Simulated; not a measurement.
# SnSe2 (1T monolayer): band gap by G0W0 on PBEsol, part 2 of 2

Wanted: the fundamental gap of SnSe2 (1T monolayer) with a many-body correction, and what it costs.

PBEsol, then G0W0 on it, plane waves, PAW. Known limits of the many-body steps: not at the basis limit; coarse mesh for a sheet; no spin-orbit coupling.

So far. Step 2 (Bands along the symmetry lines): The gap is indirect, with the least direct gap 0.39 eV higher. Step 3 (G0W0 on the 6×6×1 mesh): The gap on the mesh goes from 0.74 eV to 1.72 eV, a correction of +0.98 eV. Between the two edge states, bare exchange in place of the xc potential would open the gap by 5.20 eV, and correlation takes back 4.23 eV.

### 3. G0W0 on the 6×6×1 mesh (continued)

Level of this step: G0W0 on PBEsol, plane waves, PAW; PAW set soft_1.

Limits: finite bands, cutoff and mesh; coarse mesh for a sheet; no spin-orbit coupling. v1 is the top filled band, c1 the lowest empty one. The levels before and after the correction (eV, zero at the valence-band top of each column):

```tsv
	conduction bottom	valence top
Kohn-Sham	0.74	0.00
G0W0	1.72	0.00
```

```tsv
	level	occupation	energy (eV)
Kohn-Sham	(0 0.167 0) v2	2	-1.079
Kohn-Sham	(0 0.167 0) v1	2	0.000
Kohn-Sham	(0 0.167 0) c1	0	2.350
Kohn-Sham	(0 0.167 0) c2	0	3.869
Kohn-Sham	(0 -0.5 0) v2	2	-0.845
Kohn-Sham	(0 -0.5 0) v1	2	-0.369
Kohn-Sham	(0 -0.5 0) c1	0	0.739
Kohn-Sham	(0 -0.5 0) c2	0	4.023
G0W0	(0 0.167 0) v2	2	-1.190
G0W0	(0 0.167 0) v1	2	0.000
G0W0	(0 0.167 0) c1	0	3.432
G0W0	(0 0.167 0) c2	0	4.891
G0W0	(0 -0.5 0) v2	2	-0.945
G0W0	(0 -0.5 0) v1	2	-0.398
G0W0	(0 -0.5 0) c1	0	1.715
G0W0	(0 -0.5 0) c2	0	5.041
```

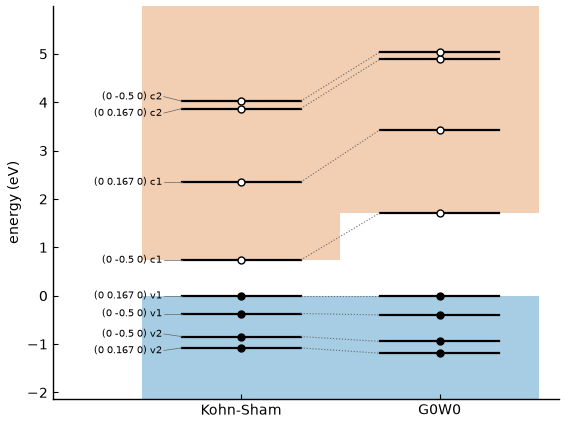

Levels before and after the correction. Shaded: valence and conduction bands. Filled marks are occupied levels, open marks empty ones.

The parts of the quasiparticle energy at the two band edges (eV; QP = start + Σx + Σc − Vxc):

```tsv
run	edge	start	Σx	Σc	Vxc	Z	QP
G0W0	valence top	-5.93	-17.59	1.49	-15.67	0.72	-6.36
G0W0	conduction bottom	-5.19	-10.72	-2.73	-14.00	0.75	-4.64
```

The mesh misses an edge: the PBEsol gap is 0.74 eV on it and 0.72 eV over path and its own mesh together. Taking the shift of +0.98 eV as rigid gives 1.70 eV for the zone.

### 4. Spin-orbit coupling

Spin-orbit coupling can split or shift the edges; a non-collinear run measures by how much.

This step: DFT, PBEsol with spin-orbit coupling, plane waves, PAW; PAW set soft_1.

input.yaml

```yaml
crystal:
  lattice:
    - [3.7734635746, 0.0, 0.0]
    - [-1.8867317873, 3.2679153158, 0.0]
    - [0.0, 0.0, 29.6]
  atoms:
    - { symbol: Sn, position: [0.0, 0.0, 0.5] }
    - { symbol: Se, position: [0.3333333333, 0.6666666667, 0.5537491914] }
    - { symbol: Se, position: [0.6666666667, 0.3333333333, 0.4462508086] }
  periodic: [true, true, false]
kpoints:
  mp_grid: { grid: [6, 6, 1] }
  band_path:
    path:
      - [0.0, 0.0, 0.0]
      - [0.5, 0.0, 0.0]
      - [0.3333333333, 0.3333333333, 0.0]
      - [0.1, 0.0, 0.0]
    npoints: 1
hamiltonian:
  xc: pbesol
  pseudopotentials: { kind: paw_fr, paw: { folder: soft_1 }, xc_functional: pbe }
scf:
  occupations: { method: fermi_dirac, width: 0.02 }
  n_extra_bands: 10
magnetization:
  noncollinear: true
  spin_orbit: true
output:
  eigenvalues: true
```

The run is started by

```bash
$ dft run input.yaml --threads 8 --pin off --max-ram 17510MiB --backend cpu --events-out ev --progress --plain --runs-dir out
```

Numbers of over 12 decimals in the logs are rounded to 6 here.

What it wrote:

```text
[...]
non-collinear run that drives no moment, with spin-orbit: no starting moment large enough to seed its density (crystal.atoms[].spin), no starting occupations that ask for one, no magnetisation constraint and no magnetic field, so the semilocal B_xc is pinned to zero
Crystal: 3 atoms, lattice volume = 365.008 Å³
Basis set: ecut = 420 eV, 7167 PW (Γ)
Bands: 56, of which v1, the nominal top of the filled ones, is band 46 counted from 1 (45 counted from 0)
Symmetry: 12 space group operations + 12 with time reversal
[...]
k-points: 7 of 36
Projection manifold: j_resolved (fully-relativistic pseudo-atomic orbitals)
[...]
SCF iter   1: F=—  HF=-16801.922411 eV  |F-HF|=—  |Δ(HF+E_count)|=         —  Δρ=1.35e-2  dr2=9.24e-1  dr2_m=0.00e0 (ungated)  ethr=2.01e-3  |M|=0.00e0 ∫|m|=0.00e0 μB  |m|>n=0.0e0 m-floor=0.0e0 τ_xc=0.0e0  β_m=0.30  ⟨swp⟩=1.7  Hψ=1587  notcnv=0
[...]
spin=Noncollinear: Resta preconditioning applied to the charge; magnetization (m_x, m_y, m_z) channels mix plain (no charge-response kernel on spin).
SCF iter   2: F=—  HF=-16801.697018 eV  |F-HF|=—  |Δ(HF+E_count)|=   2.25e-1  Δρ=8.03e-3  dr2=2.36e-1  dr2_m=0.00e0 (ungated)  ethr=2.01e-3  |M|=0.00e0 ∫|m|=0.00e0 μB  |m|>n=0.0e0 m-floor=0.0e0 τ_xc=0.0e0  β_m=0.43  ⟨swp⟩=3.4  Hψ=298  notcnv=0  defer=2
[...]
SCF iter   8: F=-16801.640255 eV  HF=-16801.640255 eV  |F-HF|=7.13e-10  |Δ(HF+E_count)|=   4.11e-7  Δρ=2.77e-6  dr2=3.54e-8  dr2_m=0.00e0 (ungated)  ethr=2.17e-10  |M|=0.00e0 ∫|m|=0.00e0 μB  |m|>n=0.0e0 m-floor=0.0e0 τ_xc=0.0e0  ⟨swp⟩=16.4  Hψ=962  notcnv=0
SCF 1 converged in 8 iterations: F = -16801.640255 eV  dr2 = 3.54e-8
[...]
SCF converged after 8 iterations
Magnetization: |M| = 0.0000 μB,  M = (+0.0000, +0.0000, +0.0000) μB
Absolute magnetization: 0.0000 μB (∫|m|)
  site 0: m = (+0.0000, +0.0000, +0.0000) μB, |m| = 0.0000 μB  (R = 1.11 Å)
  site 1: m = (+0.0000, +0.0000, +0.0000) μB, |m| = 0.0000 μB  (R = 1.11 Å)
  site 2: m = (+0.0000, +0.0000, +0.0000) μB, |m| = 0.0000 μB  (R = 1.11 Å)
Free energy (F): -16801.640255 eV
[...]
Internal energy: -16801.640255 eV  (E = F + TS)
E sigma→0 (E₀):  -16801.640255 eV
Fermi energy:    -5.515798 eV
[...]
--- Band table (eV; the first three rows and the last of 7) ---
  k-point 0: bands = [... 42 lower, -6.1270, -6.1270, -5.8410, -5.8410, -4.2096, -4.2096, -2.8712, -2.8712, ... 6 higher]
  k-point 1: bands = [... 42 lower, -6.9575, -6.9575, -5.9174, -5.9174, -3.5743, -3.5743, -2.0910, -2.0910, ... 6 higher]
  k-point 2: bands = [... 42 lower, -6.8032, -6.8032, -6.1444, -6.1444, -4.6338, -4.6338, -1.7942, -1.7942, ... 6 higher]
  k-point 6: bands = [... 42 lower, -6.9403, -6.9403, -6.8698, -6.8698, -4.1165, -4.1165, -0.8382, -0.8382, ... 6 higher]
  ° read free of the cell's end (the report's vacuum.weakly_bound_levels)
```

Wall time 7.6 s (8 threads of Arm Neoverse V1, shared host); peak memory 1.8 GiB.

Numbers from this step:

```
gap                             : 0.6699 eV
valence top at                  : Γ
conduction bottom at            : M
least direct gap                : 1.099 eV
cell height                     : 29.60 Å
thickness between outer atoms   : 3.182 Å
ionisation potential (top face) : 5.841 eV
electron affinity (top face)    : 5.171 eV
```

The gap stands −0.05 eV against PBEsol.

With spin-orbit coupling the PBEsol gap goes from 0.720 eV to 0.670 eV, a change of −0.050 eV, read at the same corners and edge points and on the mesh. Added to the G0W0 gap, 1.696 eV (1.715 eV on the mesh, less 0.019 eV for edges off it), it gives 1.646 eV.

### 5. What came out

```yaml
pbesol_gap: 0.72 eV, indirect
g0w0_gap_on_the_mesh: 1.72 eV, from k = (0.000, 0.167, 0.000) to k = (0.000, -0.500, 0.000)
g0w0_gap_over_the_zone_rigid_shift: 1.70 eV
with_the_spin_orbit_change: 1.65 eV
gw_settings: 6×6×1 mesh, 538 empty bands, screening to 75 eV, PAW set soft_1 files
known_limits: not at the basis limit; coarse mesh for a sheet
```

**Reading.** The correction moves the gap on the mesh from 0.74 eV to 1.72 eV (+0.98 eV): the valence edge shifts by −0.43 eV and the conduction edge by +0.55 eV on the run's own scale; in a sheet such absolute shifts are far from their band limit. Z is 0.72 and 0.75 at the edges, as usual for well-defined quasiparticles. The GW step took 2.4 min, about 65 times the 2.2 s of the PBEsol step. The run is at finite bands, cutoff and mesh; with a second rung (240 bands and 41 eV gave 1.68 eV, 561 bands and 75 eV 1.72 eV), a line in one over the bands estimates the limit at 1.74 eV on this mesh. The mesh in the plane is coarse for a sheet; gap and any exciton binding can still move on denser ones.

[Paths, hosts, dates, memory and timing lines, banners, echoed tables and standing remarks are left out of the program output.]

[Logs are printed without paths, hosts, clocks, repeated set-up lines and the standing remarks that a program may print on its own settings, such as how far it seeks lower states.]

[Runs of the session that timed out or met a known fault of the program may be left out.]

[Cells called generated may have been cut or substituted from an entry of the Crystallography Open Database or the Materials Project.]

[Hosts, paths, dates, database ids (printed as entryN), source tags and the programs' standing remarks are cut or masked in the printed files.]
